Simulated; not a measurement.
```yaml
crystal:
  periodic: [false, false, false]
  atoms:
    - {symbol: O, position_ang: [-1.905987, -1.065189, -0.509284]}
    - {symbol: Cu, position_ang: [-0.418232, -0.408809, -0.067723]}
    - {symbol: O, position_ang: [1.326349, 0.222280, 0.493647]}
    - {symbol: H, position_ang: [-2.451492, -0.408685, -0.947932]}
    - {symbol: H, position_ang: [1.885304, 0.509755, -0.235304]}
    - {symbol: H, position_ang: [1.278039, 1.163876, 1.315878]}
basis:
  gaussian: {orbitals: def2-TZVPP}
hamiltonian: {xc: r2scan, dispersion: d4}
```

Geometry: moved along internal coordinates away from the minimum.

Describe the molecule in this file.

Formula CuH₃O₂. Its SMILES string is `[OH][Cu-][OH2+]`. Coordination: 1 O bent; 1 Cu linear; 1 O trigonal pyramidal.

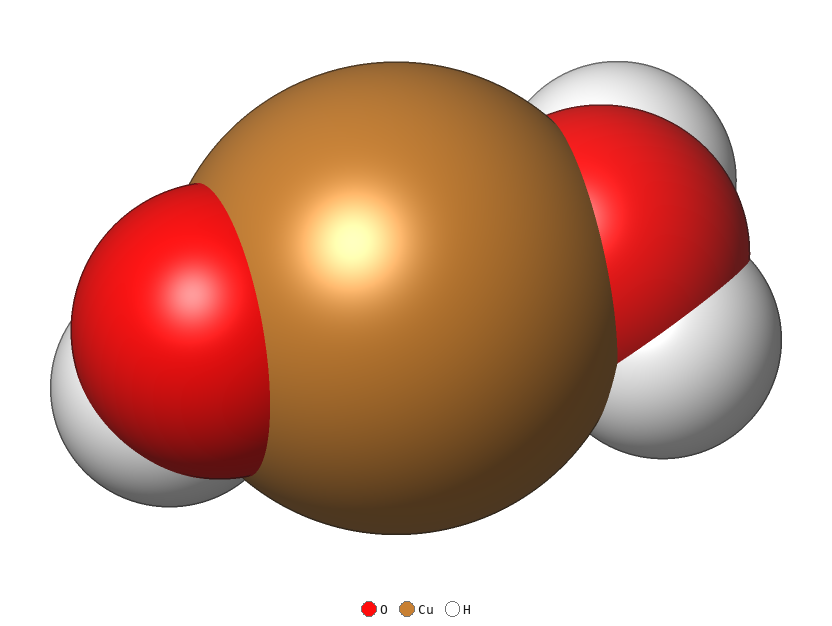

The picture comes from a calculation with the program.

Cost: the r2SCAN-D4/def2-TZVPP run behind this (6 atoms in its input) needed 2.3 s of wall time on 4 threads (processor not recorded). The program was a development build.
